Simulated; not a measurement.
# MgGa2ReO6 (element-swapped structure): how the settings move a single-point run

Question: which choices in the input matter for MgGa2ReO6 (element-swapped structure)?

Method: reference: DFT PBE, plane waves, PAW, scalar-relativistic, no spin polarisation.

### 1 Starting point

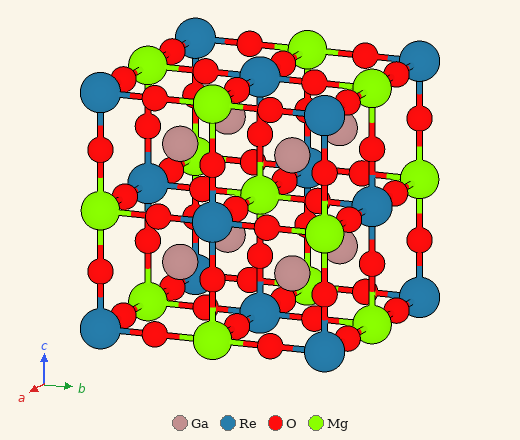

The starting structure, seen slightly off an axis (gallium pink, rhenium blue, oxygen red, magnesium green). Atoms on the faces are drawn again on the opposite ones. The cell drawn here is the conventional one.

As a file:

```cif
data_structure
_symmetry_space_group_name_H-M 'P 1'
_symmetry_Int_Tables_number 1
_cell_length_a 5.1103
_cell_length_b 5.1103
_cell_length_c 5.1103
_cell_angle_alpha 60.000
_cell_angle_beta 60.000
_cell_angle_gamma 60.000
_cell_volume 94.37
loop_
_atom_site_label
_atom_site_type_symbol
_atom_site_fract_x
_atom_site_fract_y
_atom_site_fract_z
_atom_site_occupancy
Ga1 Ga 0.25000 0.25000 0.25000 1
Ga2 Ga 0.75000 0.75000 0.75000 1
Re1 Re 0.00000 0.00000 0.00000 1
O1 O 0.75750 0.24250 0.24250 1
O2 O 0.24250 0.75750 0.24250 1
O3 O 0.24250 0.75750 0.75750 1
O4 O 0.75750 0.24250 0.75750 1
O5 O 0.24250 0.24250 0.75750 1
O6 O 0.75750 0.75750 0.24250 1
Mg1 Mg 0.50000 0.50000 0.50000 1
```

### 2 The reference run

input.yaml reads:

```yaml
crystal:
  lattice:
    - [0.0, 3.613543, 3.613543]
    - [3.613543, 0.0, 3.613543]
    - [3.613543, 3.613543, 0.0]
  atoms:
    - { symbol: Ga, position: [0.25, 0.25, 0.25] }
    - { symbol: Ga, position: [0.75, 0.75, 0.75] }
    - { symbol: Re, position: [0.0, 0.0, 0.0] }
    - { symbol: O, position: [0.7575, 0.2425, 0.2425] }
    - { symbol: O, position: [0.2425, 0.7575, 0.2425] }
    - { symbol: O, position: [0.2425, 0.7575, 0.7575] }
    - { symbol: O, position: [0.7575, 0.2425, 0.7575] }
    - { symbol: O, position: [0.2425, 0.2425, 0.7575] }
    - { symbol: O, position: [0.7575, 0.7575, 0.2425] }
    - { symbol: Mg, position: [0.5, 0.5, 0.5] }
  symmetry: { tolerance: 0.0003 }
kpoints:
  mp_grid: { grid: [4, 4, 4], shift: [0, 0, 0] }
magnetization:
  spin_polarized: false
scf:
  occupations: { method: fermi_dirac }
hamiltonian:
  pseudopotentials: { kind: paw }
  xc: pbe
basis:
  ecutwfc: 420
output:
  forces: true
  stress: true
  eigenvalues: true
```

Run with:

```bash
dft run input.yaml --threads 1 --pin off --max-ram 2560MiB --backend cpu --events-out ev --progress --plain --runs-dir out
```

Output, shortened:

```text
Warning: RAYON_NUM_THREADS=1 ignored (pool sized by the plan → 1); use --threads N
[...]
Pseudopotentials: kind: paw
Pseudopotential: Ga, paw, valence charge 13, recommended cutoff 420 eV (normal), Ga.paw
Pseudopotential: Re, paw, valence charge 15, recommended cutoff 420 eV (normal), Re.paw
Pseudopotential: O, paw, valence charge 6, recommended cutoff 420 eV (normal), O.paw
Pseudopotential: Mg, paw, valence charge 10, recommended cutoff 420 eV (normal), Mg.paw
Functional definition: PBE
[...]
Crystal: 10 atoms, lattice volume = 94.369 Å³
Basis set: ecut = 420 eV, 1837 PW (Γ), exchange–correlation on 72×72×72 points (8 copies of the dense FFT grid, shifted against one another)
Bands: 54, of which v1, the nominal top of the filled ones, is band 44 counted from 1 (43 counted from 0)
Symmetry: 48 space group operations
Space group: Fm-3m (ITA 225), of the structure as read, at distance tolerance 1.4e-3 Å
k-points: 8 of 64
[...]
SCF iter   1: F=—  HF=-23757.448732 eV  |F-HF|=—  |Δ(HF+E_count)|=         —  Δρ=3.89e-3  dr2=1.00e-2  ethr=1.77e-3  ⟨swp⟩=5.8  Hψ=1685  notcnv=0  defer=2
[...]
SCF iter   6: F=-23757.448177 eV  HF=-23757.448177 eV  |F-HF|=3.13e-8  |Δ(HF+E_count)|=   2.39e-7  Δρ=1.04e-5  dr2=7.12e-8  ethr=1.15e-10  ⟨swp⟩=3.0  Hψ=1913  notcnv=0
[...]
SCF converged after 6 iterations
Free energy (F): -23757.448177 eV
[...]
E sigma→0 (E₀):  -23757.412386 eV
Entropy (-TS):   -0.071582 eV (-7.158 meV/atom)
Fermi energy:    12.820107 eV
[...]
--- Forces (eV/Å), atoms counted from 1 ---
  atom   1  Ga    -0.00000000    -0.00000000    -0.00000000
  atom   2  Ga    -0.00000000    -0.00000000    -0.00000000
  atom   3  Re    -0.00000000     0.00000000    -0.00000000
  atom   4  O      3.92826334    -0.00000000    -0.00000000
  atom   5  O      0.00000000     3.92826334     0.00000000
  atom   6  O     -3.92826334     0.00000000    -0.00000000
  atom   7  O     -0.00000000    -3.92826334    -0.00000000
  atom   8  O     -0.00000000     0.00000000     3.92826334
[...]
--- Stress (GPa, compression-positive) ---
       66.830492       0.000000       0.000000
        0.000000      66.830492       0.000000
       -0.000000       0.000000      66.830492
  P = ⅓ Tr σ = 66.8305 GPa (668.305 kbar)
--- Band table (eV; the first three rows and the last of 8) ---
[...]
```

It took 2.5 s on 1 thread of Arm Neoverse V2, shared host; peak memory 0.38 GiB.

### 3 Variant: chi_scale 0.0, accuracy medium

input.yaml, as its differences from that of step 2:

```diff
@@ -23,2 +23,3 @@
   occupations: { method: fermi_dirac }
+  initial_density: { chi_scale: 0.0 }
 hamiltonian:
@@ -32 +33,2 @@
   eigenvalues: true
+accuracy: medium
```

Run with:

```bash
dft run input.yaml --threads 1 --pin off --max-ram 2560MiB --backend cpu --events-out ev --progress --plain --runs-dir out
```

Output, shortened:

```text
Warning: RAYON_NUM_THREADS=1 ignored (pool sized by the plan → 1); use --threads N
[...]
[... 6 set-up lines as earlier in the session ...]
[...]
Crystal: 10 atoms, lattice volume = 94.369 Å³
Basis set: ecut = 420 eV, 1837 PW (Γ), exchange–correlation on 72×72×72 points (8 copies of the dense FFT grid, shifted against one another)
Bands: 54, of which v1, the nominal top of the filled ones, is band 44 counted from 1 (43 counted from 0)
[... 2 set-up lines as earlier in the session ...]
[...]
SCF converged after 9 iterations
Free energy (F): -23757.448177 eV
[...]
E sigma→0 (E₀):  -23757.412385 eV
Entropy (-TS):   -0.071582 eV (-7.158 meV/atom)
Fermi energy:    12.820066 eV
[...]
--- Forces (eV/Å), atoms counted from 1 ---
  atom   1  Ga    -0.00000000     0.00000000     0.00000000
  atom   2  Ga     0.00000000    -0.00000000    -0.00000000
  atom   3  Re    -0.00000000     0.00000000     0.00000000
  atom   4  O      3.92838846    -0.00000000    -0.00000000
  atom   5  O      0.00000000     3.92838846     0.00000000
  atom   6  O     -3.92838846     0.00000000    -0.00000000
  atom   7  O     -0.00000000    -3.92838846    -0.00000000
  atom   8  O      0.00000000     0.00000000     3.92838846
[...]
--- Stress (GPa, compression-positive) ---
       66.830937       0.000000      -0.000000
       -0.000000      66.830937       0.000000
       -0.000000       0.000000      66.830937
  P = ⅓ Tr σ = 66.8309 GPa (668.309 kbar)
--- Band table (eV; the first three rows and the last of 8) ---
[...]
```

Run time: 3 s. Hardware: 1 thread of Arm Neoverse V2, shared host; peak memory 0.36 GiB.

With the changed start the energy agrees within 0.5 meV/atom. Cost: 9 SCF cycles against 6.

### 4 Changed: pseudopotentials.source jth, ecutwfc 450 eV, ecutrho_ratio 12

input.yaml, as its differences from that of step 2:

```diff
@@ -24,6 +24,7 @@
 hamiltonian:
-  pseudopotentials: { kind: paw }
+  pseudopotentials: { kind: paw, source: jth }
   xc: pbe
 basis:
-  ecutwfc: 420
+  ecutwfc: "450 eV"
+  ecutrho_ratio: 12
 output:
```

Run with:

```bash
dft run input.yaml --threads 1 --pin off --max-ram 2560MiB --backend cpu --events-out ev --progress --plain --runs-dir out
```

Output, shortened:

```text
Warning: basis.ecutwfc = 450 eV is below the records' recommended 3600 eV, and the density's cutoff is lower with it unless basis.ecutrho_ratio is high enough to keep the records' density cutoff: compare with a run at a higher cutoff
Warning: basis.ecutrho_ratio = 12 (ecutrho = 5400 eV) is below the records' recommended 14400 eV
Warning: <dir> the checks of this Ga dataset prove no rule for summing its radial tables, as where they were carried onto another mesh than they were made on, and Gregory's rule is taken, under which a leading mesh point left out moves its sums only by what lay on the interval it spanned. [...]
Warning: <dir> the checks of this Re dataset prove no rule for summing its radial tables, as where they were carried onto another mesh than they were made on, and Gregory's rule is taken, under which a leading mesh point left out moves its sums only by what lay on the interval it spanned. [...]
Warning: <dir> the checks of this O dataset prove no rule for summing its radial tables, as where they were carried onto another mesh than they were made on, and Gregory's rule is taken, under which a leading mesh point left out moves its sums only by what lay on the interval it spanned. [...]
Warning: <dir> the checks of this Mg dataset prove no rule for summing its radial tables, as where they were carried onto another mesh than they were made on, and Gregory's rule is taken, under which a leading mesh point left out moves its sums only by what lay on the interval it spanned. [...]
Warning: RAYON_NUM_THREADS=1 ignored (pool sized by the plan → 1); use --threads N
[...]
Pseudopotential: Mg, paw, valence charge 10, recommended cutoff 900 eV (normal), Mg.paw
[... 1 set-up line as earlier in the session ...]
[...]
Crystal: 10 atoms, lattice volume = 94.369 Å³
Basis set: ecut = 450 eV, 2085 PW (Γ), exchange–correlation on 128×128×128 points (8 copies of the dense FFT grid, shifted against one another)
Bands: 54, of which v1, the nominal top of the filled ones, is band 44 counted from 1 (43 counted from 0)
[... 2 set-up lines as earlier in the session ...]
k-points: 8 of 64
[...]
SCF iter   1: F=—  HF=-23712.732057 eV  |F-HF|=—  |Δ(HF+E_count)|=         —  Δρ=9.89e-2  dr2=1.09e1  ethr=3.10e-3  ⟨swp⟩=6.9  Hψ=1886  notcnv=0  defer=2
[...]
SCF iter  10: F=-23710.177836 eV  HF=-23710.177836 eV  |F-HF|=9.28e-10  |Δ(HF+E_count)|=   7.41e-8  Δρ=1.77e-6  dr2=2.12e-9  ethr=1.15e-10  ⟨swp⟩=5.8  Hψ=1418  notcnv=0
[...]
SCF converged after 10 iterations
Free energy (F): -23710.177836 eV
[...]
E sigma→0 (E₀):  -23710.142129 eV
Entropy (-TS):   -0.071414 eV (-7.141 meV/atom)
Fermi energy:    13.302445 eV
[...]
--- Forces (eV/Å), atoms counted from 1 ---
  atom   1  Ga     0.00000000    -0.00000000    -0.00000000
  atom   2  Ga     0.00000000     0.00000000    -0.00000000
  atom   3  Re    -0.00000000     0.00000000     0.00000000
  atom   4  O      4.11108115    -0.00000000    -0.00000000
  atom   5  O      0.00000000     4.11108115    -0.00000000
  atom   6  O     -4.11108115     0.00000000    -0.00000000
  atom   7  O     -0.00000000    -4.11108115     0.00000000
  atom   8  O      0.00000000     0.00000000     4.11108115
[...]
--- Stress (GPa, compression-positive) ---
       67.982578      -0.000000      -0.000000
        0.000000      67.982578       0.000000
       -0.000000       0.000000      67.982578
  P = ⅓ Tr σ = 67.9826 GPa (679.826 kbar)
--- Band table (eV; the first three rows and the last of 8) ---
[...]
```

Wall time 3.6 s (1 thread of Arm Neoverse V2, shared host); peak memory 0.52 GiB.

Total energies don't compare across a change of potentials; the pressure goes from 66.8 to 68.0 GPa and the largest force goes from 3.93 to 4.11 eV/Å. The cutoff and numerical grids changed too. The cutoff is under what these potentials recommend, as the log warns, so basis error is mixed in. Cost: 10 SCF cycles against 6, 3.6 s against 2.5 s.

### 5 Changed: occupations.width 0.3, ecutwfc 250 eV

input.yaml, as its differences from that of step 2:

```diff
@@ -22,3 +22,3 @@
 scf:
-  occupations: { method: fermi_dirac }
+  occupations: { method: fermi_dirac, width: 0.3 }
 hamiltonian:
@@ -27,3 +27,3 @@
 basis:
-  ecutwfc: 420
+  ecutwfc: "250 eV"
 output:
```

Run with:

```bash
dft run input.yaml --threads 1 --pin off --max-ram 2560MiB --backend cpu --events-out ev --progress --plain --runs-dir out
```

Output, shortened:

```text
Warning: basis.ecutwfc = 250 eV is below the records' recommended 420 eV, and the density's cutoff is lower with it unless basis.ecutrho_ratio is high enough to keep the records' density cutoff: compare with a run at a higher cutoff
Warning: RAYON_NUM_THREADS=1 ignored (pool sized by the plan → 1); use --threads N
band count auto-derived: 57 (N_el = 87.0; filled up to band 44; 54 by the electrons, moments and atoms)
[...]
[... 6 set-up lines as earlier in the session ...]
[...]
Crystal: 10 atoms, lattice volume = 94.369 Å³
[...]
SCF iter   8: F=-23743.215592 eV  HF=-23743.215592 eV  |F-HF|=1.31e-8  |Δ(HF+E_count)|=   7.31e-8  Δρ=4.49e-6  dr2=2.60e-8  ethr=1.15e-10  ⟨swp⟩=6.1  Hψ=1754  notcnv=0
[...]
SCF converged after 8 iterations
Free energy (F): -23743.215592 eV
[...]
E sigma→0 (E₀):  -23743.003042 eV
Entropy (-TS):   -0.425101 eV (-42.510 meV/atom)
Fermi energy:    12.788385 eV
[...]
--- Forces (eV/Å), atoms counted from 1 ---
  atom   1  Ga     0.00000000     0.00000000     0.00000000
  atom   2  Ga     0.00000000     0.00000000     0.00000000
  atom   3  Re    -0.00000000     0.00000000    -0.00000000
  atom   4  O      5.08235649    -0.00000000     0.00000000
  atom   5  O      0.00000000     5.08235649    -0.00000000
  atom   6  O     -5.08235649     0.00000000    -0.00000000
  atom   7  O     -0.00000000    -5.08235649    -0.00000000
  atom   8  O      0.00000000     0.00000000     5.08235649
[...]
--- Stress (GPa, compression-positive) ---
       76.408741      -0.000000       0.000000
       -0.000000      76.408741      -0.000000
       -0.000000       0.000000      76.408741
  P = ⅓ Tr σ = 76.4087 GPa (764.087 kbar)
--- Band table (eV; the first three rows and the last of 8) ---
[...]
```

Wall time 1.6 s (1 thread of Arm Neoverse V2, shared host); peak memory 0.31 GiB.

Changing the smearing and cutoff moves the energy by +1.44 eV/atom (σ→0 values), and the pressure goes from 66.8 to 76.4 GPa and the largest force goes from 3.93 to 5.08 eV/Å. More than one kind of setting changed, and this run alone doesn't tell their shares apart. The log warns that the cutoff is under what these potentials recommend, so the shift holds truncation error. Cost: 8 SCF cycles against 6, 1.6 s against 2.5 s. The variant is not converged in its settings.

### 6 Changed: mp_grid.grid [6, 6, 6]

input.yaml, as its differences from that of step 2:

```diff
@@ -18,3 +18,3 @@
 kpoints:
-  mp_grid: { grid: [4, 4, 4], shift: [0, 0, 0] }
+  mp_grid: { grid: [6, 6, 6], shift: [0, 0, 0] }
 magnetization:
@@ -32 +32,5 @@
   eigenvalues: true
+  write_density: true
+  write_potential: true
+  elf: true
+  volumetric_format: npy
```

Run with:

```bash
dft run input.yaml --threads 1 --pin off --max-ram 2560MiB --backend cpu --events-out ev --progress --plain --runs-dir out
```

Output, shortened:

```text
Warning: RAYON_NUM_THREADS=1 ignored (pool sized by the plan → 1); use --threads N
[...]
[... 6 set-up lines as earlier in the session ...]
[...]
Crystal: 10 atoms, lattice volume = 94.369 Å³
Basis set: ecut = 420 eV, 1837 PW (Γ), exchange–correlation on 72×72×72 points (8 copies of the dense FFT grid, shifted against one another)
Bands: 54, of which v1, the nominal top of the filled ones, is band 44 counted from 1 (43 counted from 0)
[... 2 set-up lines as earlier in the session ...]
[...]
SCF converged after 8 iterations
Free energy (F): -23757.431048 eV
[...]
E sigma→0 (E₀):  -23757.399047 eV
Entropy (-TS):   -0.064002 eV (-6.400 meV/atom)
Fermi energy:    12.703728 eV
[...]
--- Forces (eV/Å), atoms counted from 1 ---
  atom   1  Ga    -0.00000000     0.00000000     0.00000000
  atom   2  Ga    -0.00000000    -0.00000000    -0.00000000
  atom   3  Re    -0.00000000     0.00000000    -0.00000000
  atom   4  O      3.93221290    -0.00000000     0.00000000
  atom   5  O     -0.00000000     3.93221290     0.00000000
  atom   6  O     -3.93221290     0.00000000     0.00000000
  atom   7  O     -0.00000000    -3.93221290     0.00000000
  atom   8  O     -0.00000000    -0.00000000     3.93221290
[...]
--- Stress (GPa, compression-positive) ---
       66.844918       0.000000      -0.000000
        0.000000      66.844918       0.000000
        0.000000      -0.000000      66.844918
  P = ⅓ Tr σ = 66.8449 GPa (668.449 kbar)
--- Band table (eV; the first three rows and the last of 16) ---
[...]
```

It took 6.4 s on 1 thread of Arm Neoverse V2, shared host; peak memory 0.4 GiB.

Changing the k-point mesh moves the energy by +1.7 meV/atom. Sampling errors of the energy have no fixed sign.

### 7 Side by side

```csv
run,ending,energy change,pressure (GPa),gap (eV),force (eV/Å),cycles,time
reference,converged,0,66.8,0.00,3.93,6,2.5 s
"1: chi_scale 0.0, accuracy medium",converged,0.0 meV/atom,66.8,0.00,3.93,9,3 s
"2: pseudopotentials.source jth, ecutwfc 450 eV, ecutrho_ratio 12",converged,not comparable,68.0,0.00,4.11,10,3.6 s
"3: occupations.width 0.3, ecutwfc 250 eV",converged,+1.44 eV/atom (σ→0),76.4,0.00,5.08,8,1.6 s
"4: mp_grid.grid [6, 6, 6]",converged,+1.7 meV/atom,66.8,0.00,3.93,8,6.4 s
```

Times don't compare one to one where runs were asked for different outputs or read a saved state (see the inputs); cycles may leave out searches for a lower state.

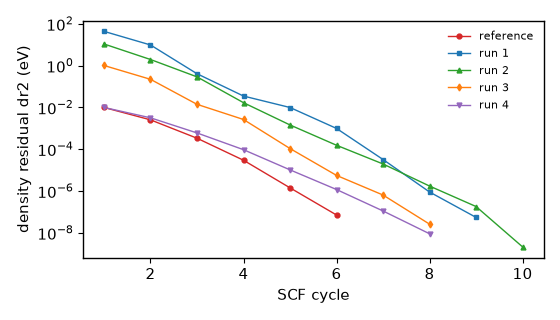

Residual by cycle in the longest SCF loop of each run; runs are numbered as in the table.

What this shows: Runs 2 and 3 ran under the cutoff that the potentials recommend, as the log warns, so basis error is mixed into their values. The structure is not at rest: the sound run finds 67 GPa, so these are no properties of the relaxed crystal. The reference has no spin polarisation; with Re present, a magnetic state may lie lower.

The reference is no final answer either: its mesh is coarse for a cell with so small a gap or none; the structure is made up and not relaxed.
